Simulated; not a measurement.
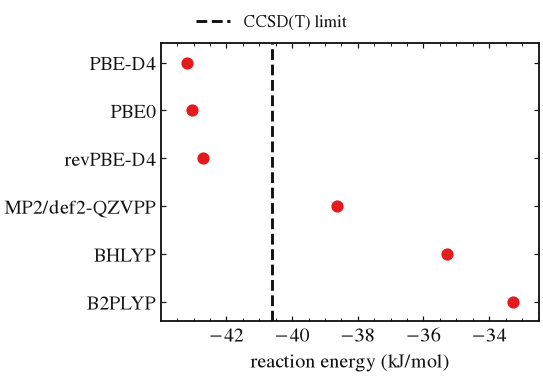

Electronic reaction energy of GaHOClF ([OH][Ga]([F])[Cl]) + H₂S (S) → GaHSClF ([F][Ga]([SH])[Cl]) + H₂O (O) (SMILES in brackets) at several levels (functionals in def2-TZVPP unless a basis is named), isolated molecules at PBE0-D4 triple-zeta geometries, minima by their frequencies, no zero-point or thermal terms. The line is frozen-core CCSD(T) at the basis limit (MP2 extrapolated from triple and quadruple zeta, plus CCSD(T) less MP2 in a smaller set). B2PLYP holds a correlation term that converges slowly with the basis, so part of the distance to the limit is basis error. No dispersion term is added to PBE0, BHLYP and B2PLYP. The distance of MP2/def2-QZVPP to the limit includes basis error. The limit lies 7.5 kJ/mol from CCSD(T)/def2-TZVPP, so the line itself is uncertain by a part of that.

What do zero-point energy and temperature add?

Answer. Zero-point change 5.6 kJ/mol; at 298.15 K and 1 bar the CCSD(T) limit plus thermal terms gives an enthalpy of reaction of −33.8 and a free energy of −33.3 kJ/mol (harmonic PBE0-D4 modes, ideal gas).

What range do the values span, the line included?

Answer. From −43.2 kJ/mol (PBE-D4) to −33.3 kJ/mol (B2PLYP).

Known limits of this run: no scalar relativity up to krypton; outer-core shells are correlated without core-valence functions, which makes the correlated values less sure.
